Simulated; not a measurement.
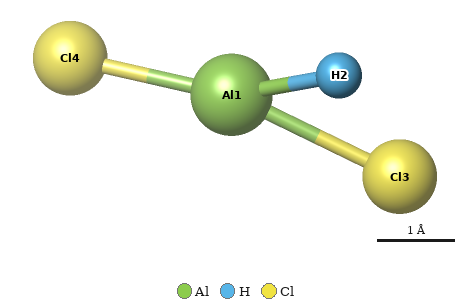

*The structure as given in the input (ball-and-stick view, seen at an oblique angle; atoms are numbered from 1 in the order of the input). Sticks mark near contacts.*

Geometry relaxation of AlHCl2

System: AlHCl2.
Method: RKS PBE-D4/def2-SVPD.

The input holds or restrains some coordinates. It belongs to a series of runs on one base structure; here: pulled along the bonds that form and break, towards end A. Figures and captions count atoms from 1; the log counts them from 0 in places.

**Output**
```
The last accepted step is kept in [file] (removed where the run ends without a failure and the disk answers)
Engine: dft, aarch64-unknown-linux-gnu
Functional definition: PBE
  parameter kappa = 0.804
  parameter beta = 0.06672455060314922
  exchange = pbe_x(kappa = kappa, mu = beta*pi^2/3)
  correlation = pbe_c(beta = beta)
845 factors; their error is unknown
mean field evaluation 1: about -31633.1408 eV, gradient 2.6e1 eV
mean field evaluation 2: about -31612.6855 eV, gradient 8.2e1 eV
mean field evaluation 4: about -31635.4461 eV, gradient 8.2e0 eV
mean field evaluation 8: about -31635.6768 eV, gradient 3.4e-2 eV
mean field evaluation 16: about -31635.6344 eV, gradient 9.3e-6 eV
mean field -31635.63438741 eV, -1162.5881203340 hartree, gradient 9.3e-6 eV, S^2 0.000000; 0 other end points of the search recorded, 0 dependent functions left out
the calculation of the forces begins
reference -31635.63442966 eV, -1162.5881218870 hartree; 24, 24 occupied and 62, 62 virtual orbitals, 845 factors
relax step   1: F+E_penalty+E_count = -31635.71458106 eV  Δ(F+E_penalty+E_count) = +0.000e0 eV  max|allowed force component| = 1.783e0 eV/Å  E_restraint = 8.52204613 eV  max|allowed force component, restraints' pulls added| = 2.163e1 eV/Å  Δτ_max = 0.0000 Å  (30 SCF iters, accepted)
  distance H 1 - Cl 2 = 1.8713 Å
  distance Al 0 - H 1 = 1.7600 Å
  distance Al 0 - Cl 2 = 2.4300 Å
these checks for a lower state are left out or cut short: starts, cluster_reference, orbital_swaps, neighbouring_geometries, increment
845 factors; their error is unknown
mean field -31636.34077857 eV, -1162.6140797306 hartree, gradient 1.1e-5 eV, S^2 0.000000; 0 other end points of the search recorded, 0 dependent functions left out
the calculation of the forces begins
reference -31636.34082169 eV, -1162.6140813150 hartree; 24, 24 occupied and 62, 62 virtual orbitals, 845 factors
relax step   2: F+E_penalty+E_count = -31636.41861819 eV  Δ(F+E_penalty+E_count) = -7.040e-1 eV  max|allowed force component| = 1.845e0 eV/Å  E_restraint = 2.63794141 eV  max|allowed force component, restraints' pulls added| = 1.187e1 eV/Å  Δτ_max = 0.1964 Å  (35 SCF iters, accepted)
  distance H 1 - Cl 2 = 2.1986 Å
  distance Al 0 - H 1 = 1.6602 Å
  distance Al 0 - Cl 2 = 2.3969 Å
these checks for a lower state are left out or cut short: starts, cluster_reference, orbital_swaps, neighbouring_geometries, increment
845 factors; their error is unknown
mean field evaluation 32: about -31637.1280 eV, gradient 1.5e-5 eV
mean field -31637.12798209 eV, -1162.6430089262 hartree, gradient 1.5e-5 eV, S^2 0.000000; 0 other end points of the search recorded, 0 dependent functions left out
the calculation of the forces begins
reference -31637.12802557 eV, -1162.6430105241 hartree; 24, 24 occupied and 62, 62 virtual orbitals, 845 factors
relax step   3: F+E_penalty+E_count = -31637.20664021 eV  Δ(F+E_penalty+E_count) = -7.880e-1 eV  max|allowed force component| = 1.946e0 eV/Å  E_restraint = 0.21739890 eV  max|allowed force component, restraints' pulls added| = 3.773e0 eV/Å  Δτ_max = 0.1948 Å  (35 SCF iters, accepted)
  distance H 1 - Cl 2 = 2.4811 Å
  distance Al 0 - H 1 = 1.6076 Å
  distance Al 0 - Cl 2 = 2.2958 Å
these checks for a lower state are left out or cut short: starts, cluster_reference, orbital_swaps, neighbouring_geometries, increment
845 factors; their error is unknown
mean field -31637.80900939 eV, -1162.6680362180 hartree, gradient 1.1e-5 eV, S^2 0.000000; 0 other end points of the search recorded, 0 dependent functions left out
the calculation of the forces begins
reference -31637.80905310 eV, -1162.6680378242 hartree; 24, 24 occupied and 62, 62 virtual orbitals, 845 factors
relax step   4: F+E_penalty+E_count = -31637.89165001 eV  Δ(F+E_penalty+E_count) = -6.850e-1 eV  max|allowed force component| = 1.071e0 eV/Å  E_restraint = 0.02966635 eV  max|allowed force component, restraints' pulls added| = 9.085e-1 eV/Å  Δτ_max = 0.1949 Å  (34 SCF iters, accepted)
  distance H 1 - Cl 2 = 2.6085 Å
  distance Al 0 - H 1 = 1.5679 Å
  distance Al 0 - Cl 2 = 2.2092 Å
these checks for a lower state are left out or cut short: starts, cluster_reference, orbital_swaps, neighbouring_geometries, increment
845 factors; their error is unknown
mean field -31637.93238375 eV, -1162.6725701421 hartree, gradient 8.2e-6 eV, S^2 0.000000; 0 other end points of the search recorded, 0 dependent functions left out
the calculation of the forces begins
reference -31637.93242772 eV, -1162.6725717580 hartree; 24, 24 occupied and 62, 62 virtual orbitals, 845 factors
relax step   5: F+E_penalty+E_count = -31638.01749172 eV  Δ(F+E_penalty+E_count) = -1.258e-1 eV  max|allowed force component| = 1.556e0 eV/Å  E_restraint = 0.07371029 eV  max|allowed force component, restraints' pulls added| = 4.323e-1 eV/Å  Δτ_max = 0.1046 Å  (27 SCF iters, accepted)
  distance H 1 - Cl 2 = 2.6254 Å
  distance Al 0 - H 1 = 1.5507 Å
  distance Al 0 - Cl 2 = 2.1881 Å
these checks for a lower state are left out or cut short: starts, cluster_reference, orbital_swaps, neighbouring_geometries, increment
845 factors; their error is unknown
mean field -31637.93824092 eV, -1162.6727853890 hartree, gradient 7.7e-6 eV, S^2 0.000000; 0 other end points of the search recorded, 0 dependent functions left out
the calculation of the forces begins
reference -31637.93828501 eV, -1162.6727870094 hartree; 24, 24 occupied and 62, 62 virtual orbitals, 845 factors
relax step   6: F+E_penalty+E_count = -31638.02375470 eV  Δ(F+E_penalty+E_count) = -6.263e-3 eV  max|allowed force component| = 1.438e0 eV/Å  E_restraint = 0.07385735 eV  max|allowed force component, restraints' pulls added| = 1.137e-1 eV/Å  Δτ_max = 0.0302 Å  (28 SCF iters, accepted)
  distance H 1 - Cl 2 = 2.6209 Å
  distance Al 0 - H 1 = 1.5488 Å
  distance Al 0 - Cl 2 = 2.1830 Å
845 factors; their error is unknown
mean field evaluation 64: about -31636.4144 eV, gradient 2.2e1 eV
```

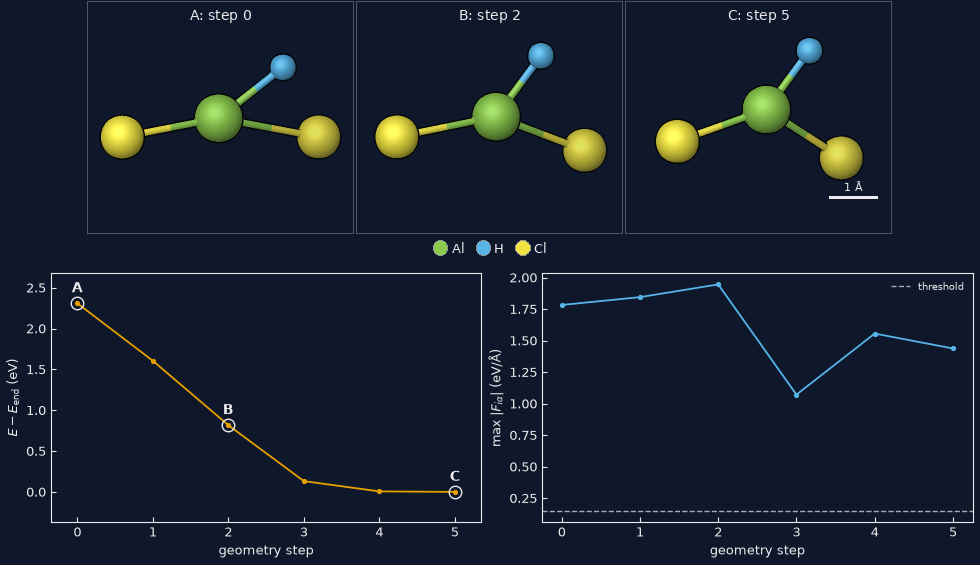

*Frames of the restrained relaxation (ball-and-stick view, seen at a tilt) above the curves, on which the letters mark them (the first geometry is step 0 here and step 1 in the log).*

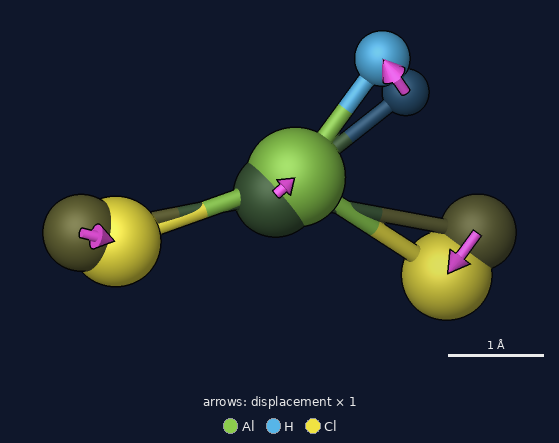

*Start (faint) and end (solid) with the displacements as pink arrows, at true length (ball-and-stick view, seen at a tilt). The two geometries are laid on each other by the best rigid fit.*

Over 5 geometry steps the energy falls by 2.309 eV. Largest force component: 1.8 eV/Å at the start, 1.4 eV/Å at the end. The largest move after the best rigid fit is that of Cl3, 0.55 Å. By element the largest moves are Cl 0.55 Å, H 0.49 Å, Al 0.28 Å. Distances before and after: Al1–Cl3 2.430 → 2.183 Å, Al1–H2 1.760 → 1.549 Å, Al1–Cl4 2.230 → 2.104 Å. Among the angles that change: H2–Al1–Cl3 50.0° → 87.5°, Cl3–Al1–Cl4 159.3° → 130.7°, H2–Al1–Cl4 150.7° → 141.8°. (Atoms are counted from 1 in the order of the input.)

```
mean field -31637.93824092 eV, -1162.6727853890 hartree, gradient 7.3e-6 eV, S^2 0.000000; 1 other end points of the search recorded, 0 dependent functions left out
the calculation of the forces begins
reference -31637.93828501 eV, -1162.6727870094 hartree; 24, 24 occupied and 62, 62 virtual orbitals, 845 factors
Total energy: -31638.02379879 eV, -1162.6759295827 hartree
Atom 0 at     0.127328    -0.000000     0.247344 Å, force     1.437556     0.000000     0.031949 eV/Å
Atom 1 at     0.461682     0.000000     1.759580 Å, force    -1.042654    -0.000000     0.731356 eV/Å
Atom 2 at     2.277366     0.000000    -0.130439 Å, force    -0.446206    -0.000000    -0.784497 eV/Å
Atom 3 at    -1.499576     0.000000    -1.087285 Å, force     0.051304    -0.000000     0.021191 eV/Å
Dipole moment:    -0.347310    -0.000000     0.101748 e Å
```

**Trajectory as extended XYZ (Å, eV, eV/Å), 6 frames, from step=1 to step=6**
```
4
Properties=species:S:1:pos:R:3:forces:R:3 step=1 energy=-31635.71458
Al    0.0000    0.0000    0.0000    0.1874   0.0000   1.3816
H     0.8998    0.0000    1.5126   -1.7826   0.0000  -0.2165
Cl    2.3982    0.0000    0.3916    0.4910   0.0000  -1.3375
Cl   -1.9312    0.0000   -1.1150    1.1042   0.0000   0.1724
4
Properties=species:S:1:pos:R:3:forces:R:3 step=2 energy=-31636.41862
Al    0.0792    0.0000    0.0526    0.7115   0.0000   0.8540
H     0.7174    0.0000    1.5852   -1.8447   0.0000  -0.0286
Cl    2.4676    0.0000    0.2546   -0.6772   0.0000  -1.5280
Cl   -1.8973    0.0000   -1.1032    1.8105   0.0000   0.7027
4
Properties=species:S:1:pos:R:3:forces:R:3 step=3 energy=-31637.20664
Al    0.1716    0.0000    0.0962    0.4676   0.0000   0.3551
H     0.5382    0.0000    1.6615   -1.3744   0.0000   0.0565
Cl    2.4674    0.0000    0.1014   -1.0388   0.0000  -1.2300
Cl   -1.8103    0.0000   -1.0699    1.9456   0.0000   0.8185
4
Properties=species:S:1:pos:R:3:forces:R:3 step=4 energy=-31637.89165
Al    0.1726    0.0000    0.1633    0.9775   0.0000   0.2816
H     0.4405    0.0000    1.7082   -1.0713   0.0000   0.4100
Cl    2.3719    0.0000   -0.0451   -0.6748   0.0000  -0.9487
Cl   -1.6182    0.0000   -1.0373    0.7687   0.0000   0.2572
4
Properties=species:S:1:pos:R:3:forces:R:3 step=5 energy=-31638.01749
Al    0.1383    0.0000    0.2231    1.5558   0.0000   0.2542
H     0.4451    0.0000    1.7432   -1.0283   0.0000   0.6780
Cl    2.3001    0.0000   -0.1147   -0.5008   0.0000  -0.8149
Cl   -1.5167    0.0000   -1.0624   -0.0267   0.0000  -0.1173
4
Properties=species:S:1:pos:R:3:forces:R:3 step=6 energy=-31638.02375
Al    0.1273    0.0000    0.2473    1.4376   0.0000   0.0319
H     0.4617    0.0000    1.7596   -1.0427   0.0000   0.7314
Cl    2.2774    0.0000   -0.1304   -0.4462   0.0000  -0.7845
Cl   -1.4996    0.0000   -1.0873    0.0513   0.0000   0.0212
```

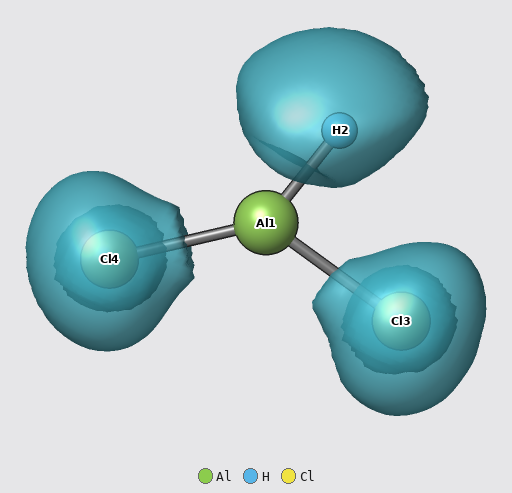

*Isosurface of the electron localisation function at 0.8 (cyan), seen face on. Only the valence region is drawn (cores and ρ < 0.01 e/Å³ removed).*

Profiles from the grid: Al–Cl (2.10 Å): the ELF peaks at about 0.85 in the valence shell of Cl, 0.9 Å from its nucleus, and is about 0.80 at the midpoint. Al–H (1.55 Å): the ELF climbs to about 1 towards the hydrogen, as it does in any bond to H.

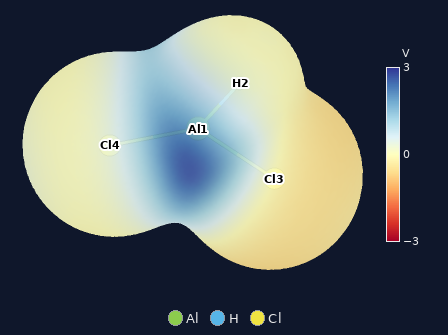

*The electrostatic potential painted on the density surface at 0.001 e/bohr³, seen at a tilt; red is negative and blue positive.*

The run was set up as follows.

**Input**
```yaml
crystal:
  periodic: [false, false, false]
  atoms:
    - { symbol: Al, position_ang: [0.0, 0.0, 0.0] }
    - { symbol: H, position_ang: [0.8998, 0.0, 1.5126] }
    - { symbol: Cl, position_ang: [2.3982, 0.0, 0.3916] }
    - { symbol: Cl, position_ang: [-1.9312, 0.0, -1.115] }
basis:
  gaussian: { orbitals: def2-SVPD }
hamiltonian:
  xc: pbe
  dispersion: d4
relax:
  f_tol: 0.15
  max_steps: 25
  restrain:
    - { distance: [1, 2], at: 2.57, k: 30.0 }
    - { distance: [0, 1], at: 1.56, k: 30.0 }
    - { distance: [0, 2], at: 2.23, k: 30.0 }
output:
  orbitals: {}
```

Launched with:
```bash
dft run input.yaml --threads 2 --pin off --max-ram 3072MiB --backend cpu --events-out ev --progress --plain --runs-dir out
```

**Results in brief**

- outcome: converged under the restraints of the input
- total energy: −31638.0238 eV
- mean-field energy: −31637.9383 eV
- largest force (length of the vector) at the end, held atoms and coordinates included: 1.438 eV/Å
- hardware: 2 threads of Arm Neoverse V1, 24 GiB of memory available, shared host
- wall time: 8.1 s (CPU time 15 s)
- peak memory: 0.15 GiB
